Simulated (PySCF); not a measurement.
# Single-point calculation of CaI

CaI, multiplicity 4, computed with r2SCAN/def2-TZVPP, UKS, core potentials def2-svp (PySCF 2.14.0).

The geometry is that of the parent species in another charge or spin state. The geometry comes from this level: GFN2-xTB.

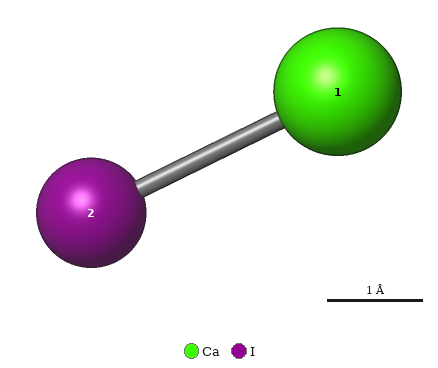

*The structure as given in the input (ball-and-stick view, seen at an oblique angle; atoms are numbered from 1 in the order of the input). Sticks mark near contacts.*

Bond lengths as drawn: Ca–I 2.93 Å.

Input (calc.py):
```python
from pyscf import gto, dft

molecule = gto.Mole()
molecule.atom = '''
Ca       0.000000       0.000000       0.000000
I        0.000000       0.000000       2.927200
'''
molecule.basis = 'def2-tzvpp'
molecule.spin = 3
molecule.charge = 0
molecule.max_memory = 1860
molecule.ecp = {'I': 'def2-svp'}
molecule.verbose = 3
molecule.build()

calc0 = dft.UKS(molecule)
calc0.xc = 'r2scan'
calc0.grids.level = 5
calc0.conv_tol = 1e-10
calc0.kernel()
if not calc0.converged:
    calc0 = calc0.newton().run(calc0.mo_coeff, calc0.mo_occ)

e_tot = calc0.e_tot
print(f'total energy: {e_tot:.8f} hartree')
```

Hardware: 1 thread of Arm Neoverse V2, 24 GiB of memory available, shared host.

Command:
```bash
OMP_NUM_THREADS=1 python calc.py
```

What the program printed:
```
WARN: HOMO -0.462994805748408 >= LUMO -1.0838784719119

WARN: HOMO 0.0324221686392204 >= LUMO -0.285099108213247

WARN: HOMO -0.12472148948642 >= LUMO -0.205853255504829

WARN: HOMO -0.0362080910024649 >= LUMO -0.209602807209331

WARN: HOMO -0.0738815672700571 >= LUMO -0.312799278884802

WARN: HOMO -0.0726025673088619 >= LUMO -0.277323359276907

WARN: HOMO -0.0735330584710226 >= LUMO -0.263596186702655

WARN: HOMO -0.073860017383282 >= LUMO -0.265586545351267

WARN: HOMO -0.073315110319229 >= LUMO -0.264641614758072

WARN: HOMO -0.0731989617179184 >= LUMO -0.264503016239546

WARN: HOMO -0.0731428330939131 >= LUMO -0.264285925653816

WARN: HOMO -0.0731191127032891 >= LUMO -0.264215637110331

WARN: HOMO -0.0731174129438063 >= LUMO -0.264203766352014

WARN: HOMO -0.0731150677669676 >= LUMO -0.264197272181283

WARN: HOMO -0.0731162298071979 >= LUMO -0.264201821397148

WARN: HOMO -0.0731164911419747 >= LUMO -0.264203157115432

WARN: HOMO -0.0731165820893997 >= LUMO -0.264203383456004

WARN: HOMO -0.0731165969942324 >= LUMO -0.264203690567212

converged SCF energy = -975.246830991628  <S^2> = 3.7552728  2S+1 = 4.0026355
total energy: -975.24683099 hartree
```

Key numbers:

```json
{"quantity": "outcome", "value": "converged"}
{"quantity": "total energy", "value": "−975.246831 hartree"}
{"quantity": "basis functions", "value": "86"}
{"quantity": "⟨S²⟩", "value": "3.755"}
{"quantity": "dipole moment", "value": "1.38 D"}
{"quantity": "wall time", "value": "37 s"}
{"quantity": "peak memory", "value": "0.45 GiB"}
```
